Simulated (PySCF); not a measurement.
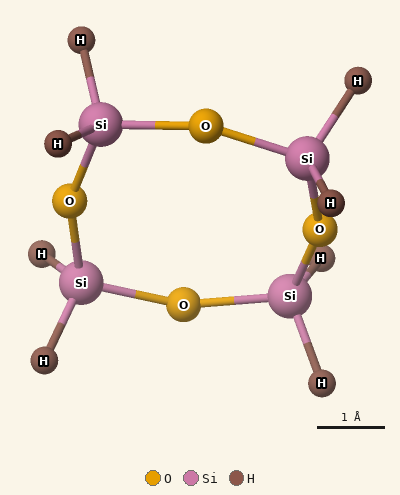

*The structure as given in the input (ball-and-stick view, seen at a tilt).*

Bond lengths as drawn: H–Si 1.46 Å and O–Si 1.62 Å.

Run report: Si$_{4}$H$_{8}$O$_{4}$, NMR shielding calculation

The run: NMR shielding calculation of Si$_{4}$H$_{8}$O$_{4}$, SMILES O1[SiH2]O[SiH2]O[SiH2]O[SiH2]1. Method and program: GIAO PBE0/pcSseg-1 NMR shielding, non-relativistic, gas phase (PySCF 2.14.0).

The geometry comes from this level: GFN2-xTB.

The input
```
{"job": {"xc": "PBE0", "basis": "pcSseg-1", "kind": "nmr", "pop": true}, "charge": 0, "multiplicity": 1}
O     -1.897989    -0.142403     0.070179
Si    -1.447009    -1.680395     0.271704
O      0.145685    -1.891816     0.104635
Si     1.690035    -1.459732    -0.089557
O      1.896237     0.142441    -0.093130
Si     1.454915     1.696183    -0.066689
O     -0.147506     1.892248    -0.123859
Si    -1.699821     1.446000    -0.147228
H     -2.073737    -2.433775    -0.805941
H     -1.779530    -2.041798     1.643544
H      2.405593    -1.961247     1.076018
H      2.098331    -1.939700    -1.403247
H      1.899665     2.238789     1.210370
H      1.984398     2.292519    -1.285768
H     -2.328729     2.097484     0.993866
H     -2.207338     1.754138    -1.477789
```

The first line tells a small driver script what to run in PySCF; the rest is the geometry in Å.

Hardware: 1 CPU thread, shared host.

Launch command:
```bash
OMP_NUM_THREADS=1 python <driver script> task.json out
```

What the program printed
```
coarse grid: 15800 points
cycle   1  E = -1462.7361297586  dE =  1.357e+00  |g| = 1.389e+00  |ddm| = 3.986e+00
cycle   2  E = -1462.2755355224  dE =  4.606e-01  |g| = 2.092e+00  |ddm| = 2.427e+00
cycle   3  E = -1463.0564613155  dE = -7.809e-01  |g| = 8.547e-02  |ddm| = 1.674e+00
cycle   4  E = -1463.0579630944  dE = -1.502e-03  |g| = 2.254e-02  |ddm| = 1.244e-01
cycle   5  E = -1463.0580536264  dE = -9.053e-05  |g| = 1.218e-03  |ddm| = 2.627e-02
cycle   6  E = -1463.0580540607  dE = -4.343e-07  |g| = 2.726e-04  |ddm| = 1.949e-03
final grid: 135512 points
cycle   7  E = -1463.1432801232  dE = -3.807e-06  |g| = 1.209e-02  |ddm| = 1.383e-02
cycle   8  E = -1463.1432515371  dE =  2.859e-05  |g| = 1.771e-02  |ddm| = 1.790e-02
cycle   9  E = -1463.1433033347  dE = -5.180e-05  |g| = 3.226e-04  |ddm| = 1.115e-02
cycle  10  E = -1463.1433033534  dE = -1.868e-08  |g| = 5.197e-05  |ddm| = 3.799e-04
cycle  11  E = -1463.1433033537  dE = -2.801e-10  |g| = 3.290e-05  |ddm| = 6.053e-05
cycle  12  E = -1463.1433033538  dE = -1.783e-10  |g| = 6.053e-06  |ddm| = 2.271e-05
```

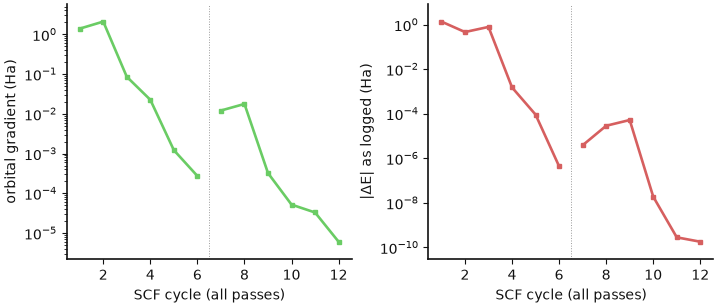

*Convergence of the self-consistent field: orbital gradient and size of the energy change against the SCF cycle. The dotted line marks the change from a coarse to the final integration grid.*

The first 6 cycles use a coarse grid, the final grid takes over at cycle 7, and the field converges after 12 cycles in all.

```
converged SCF energy = -1463.1433033538

GIAO shielding tensors (ppm)
atom      isotropic    diamagn.    paramagn.     s11        s22        s33       span
  0 O      242.732     403.707    -160.975    170.560    223.802    333.835    163.275
  1 Si     403.198     881.867    -478.668    392.481    399.597    417.517     25.036
  2 O      242.759     403.680    -160.922    170.628    223.777    333.871    163.243
  3 Si     403.207     881.864    -478.657    392.394    399.626    417.602     25.208
  4 O      242.735     403.706    -160.971    170.466    223.744    333.996    163.530
  5 Si     403.215     881.866    -478.651    392.466    399.570    417.607     25.141
  6 O      242.764     403.682    -160.918    170.574    223.749    333.969    163.395
  7 Si     403.201     881.863    -478.662    392.390    399.633    417.579     25.189
  8 H       26.596      29.480      -2.883     22.879     24.364     32.546      9.667
  9 H       26.539      29.991      -3.453     22.976     24.287     32.353      9.377
 10 H       26.589      29.523      -2.934     22.879     24.359     32.530      9.651
 11 H       26.545      29.935      -3.391     22.969     24.293     32.371      9.402
 12 H       26.543      29.965      -3.421     22.973     24.291     32.366      9.394
 13 H       26.590      29.495      -2.906     22.879     24.358     32.533      9.653
 14 H       26.590      29.515      -2.925     22.878     24.360     32.532      9.654
 15 H       26.543      29.940      -3.396     22.970     24.293     32.368      9.397
```

Results in brief

| quantity | value |
| --- | --- |
| outcome | converged |
| total energy | −1463.143303 hartree |
| HOMO | −8.26 eV |
| LUMO | 0.83 eV |
| dipole moment | 0.01 D |
| isotropic shielding, O | 242.7 ppm |
| isotropic shielding, Si | 403.2 ppm |
| isotropic shielding, H | 26.5 to 26.6 ppm |
| wall time | 37 s |
| peak memory | 0.98 GiB |

Hardware used: one thread of Intel Xeon 6985P-C. The machine was shared with other jobs.
